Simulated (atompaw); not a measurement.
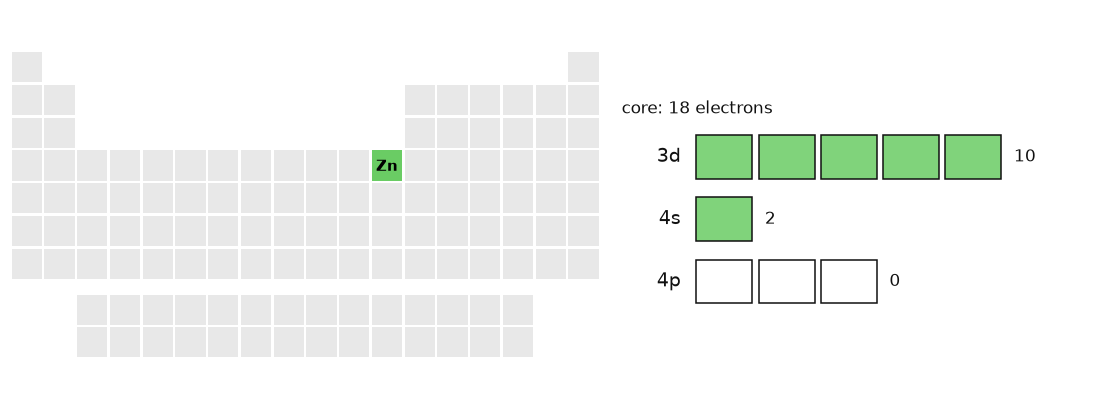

Fig. 1: Left, the place of zinc in the periodic table; right, the valence shells of the reference configuration: a box for each of the 2l + 1 orbitals, shaded by the share of the shell that is filled, with the electron count at the right.

## Pseudopotential generation, with input and output: Zn

- system: zinc (Zn, Z = 30), core [Ar], reference valence 3d10 4s2 4p0, valence charge 12.
- method: PAW (atompaw) potential, PBE, scalar-relativistic, made with atompaw 4.2.0.5

## Input
```
Zn 30
GGA-PBE scalarrelativistic loggrid 1500 logderivrange -3 5 201
4 4 3 0 0 0
4 1 0
0 0 0
c
c
c
v
c
c
v
v
2
2.95 2.65 2.15 2.90
y
1.55
n
y
0.8
n
y
0.6
n
custom polynom vanderbiltortho sinc
3 -0.5 vpsmatchnc
2.95
2.95
2.95
2.95
1.35
1.35
```

The lines that ask for output files, and the closing END, are left off the end of the input.

Hardware: 1 CPU thread, shared host.

Command:
```bash
atompaw < Zn.input > Zn.log
```

## Log
```
 Completed calculations for Zn (AE)

 Exchange-correlation type: GGA, Perdew-Burke-Ernzerhof

 Radial integration grid is logarithmic
 r0 =   2.7940573E-04 h =   8.3821719E-03   n =      1500 rmax =   8.0000000E+01

 Scalar relativistic calculation

 AEatom converged in  35 iterations
   nz     =  30.00
   delta  =       9.607960026744E-17

 All Electron Orbital energies:
  n  l      occupancy      energy
  1  0      2.0000000E+00 -7.0012894E+02
  2  0      2.0000000E+00 -8.5135850E+01
  3  0      2.0000000E+00 -9.4984032E+00
  4  0      2.0000000E+00 -4.3943888E-01
  2  1      6.0000000E+00 -7.3794732E+01
  3  1      6.0000000E+00 -6.1299703E+00
  4  1      0.0000000E+00 -8.1992200E-02
  3  2      1.0000000E+01 -7.4530839E-01

 Total energy
   Total                    :    -3592.03754354119110

 ---
 Completed calculations for Zn (SC)

 Exchange-correlation type: GGA, Perdew-Burke-Ernzerhof

 Radial integration grid is logarithmic
 r0 =   2.7940573E-04 h =   8.3821719E-03   n =      1500 rmax =   8.0000000E+01

 Scalar relativistic calculation

 SCatom converged in   2 iterations
   nz     =  30.00
   delta  =       4.983040389275E-17

 Valence Electron Orbital energies:
  n  l      occupancy      energy
   4  0      2.0000000E+00 -4.3943888E-01
   4  1      0.0000000E+00 -8.1992199E-02
   3  2      1.0000000E+01 -7.4530839E-01

 Total energy
   Total                    :    -3592.03754355156434
   Valence                  :     -243.75144039798155

 PAW parameters:
       lmax =            2
         rc =    2.9675669524342378
        irc =         1107
   rc_shape =    2.6611632371611265
    rc_vloc =    2.1580058091843526
    rc_core =    2.9182276813356327
   Vloc: VPS match (norm-conservation) with l= 3;e=  -5.0000E-01
   Projector type: polynomial pseudization + Vanderbilt ortho.
   Sinc^2 compensation charge shape zeroed at   2.6612E+00

 Number of basis functions     6
 No.   n  nodes  l      Energy         Cp coeff         Occ
  1    4    3    0   -0.4394389E+00  0.3566196E+03  0.2000000E+01
  2  999    4    0    0.1550000E+01  0.3720932E+02  0.0000000E+00
  3    4    2    1   -0.8199220E-01  0.1093146E+04  0.0000000E+00
  4  999    3    1    0.8000000E+00  0.1464577E+02  0.0000000E+00
  5    3    0    2   -0.7453084E+00  0.4386481E+02  0.1000000E+02
  6  999    1    2    0.6000000E+00  0.2810480E+03  0.0000000E+00

 Eigenvalues of overlap operator (in the basis of projectors):
    1       -6.25061285E-02
    2        1.33979426E-01
    3        3.16140617E+00
    4        6.63725888E+02
    5        1.00459778E+03
    6        6.73459559E+03

The overlap operator has at least one negative eigenvalue!
It might be not positive definite...
Program is stopping.
This probably means that your projectors are too similar
or that your PAW basis is incomplete.
Advice: try to change your input parameters (f.i. : reference energies).
```

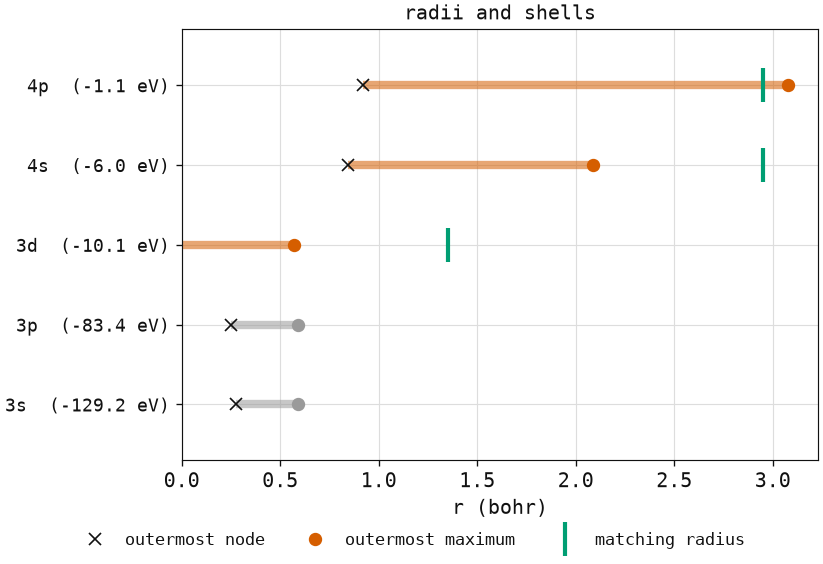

Fig. 2: Outer shells of the all-electron reference atom: each bar runs from the outermost node (or the nucleus) to the outermost maximum of u(r); the tick is the radius chosen for the pseudo-wave. Shells without a tick have no pseudo-wave of their own. Levels, nodes and maxima are from ld1.x, scalar-relativistic.

- Radii against the shells: 3d: 1.35 bohr, outside the maximum; 4s: 2.95 bohr, outside the maximum; 4p: 2.95 bohr, between node and maximum.

## Outcome

| quantity | value |
| --- | --- |
| outcome | ended with an error |
| wall time | 5 s |

## What went wrong

The generator stopped with the message “atompaw: The overlap operator has at least one negative eigenvalue!”. In words: the overlap operator built from these waves and projectors is not positive definite.
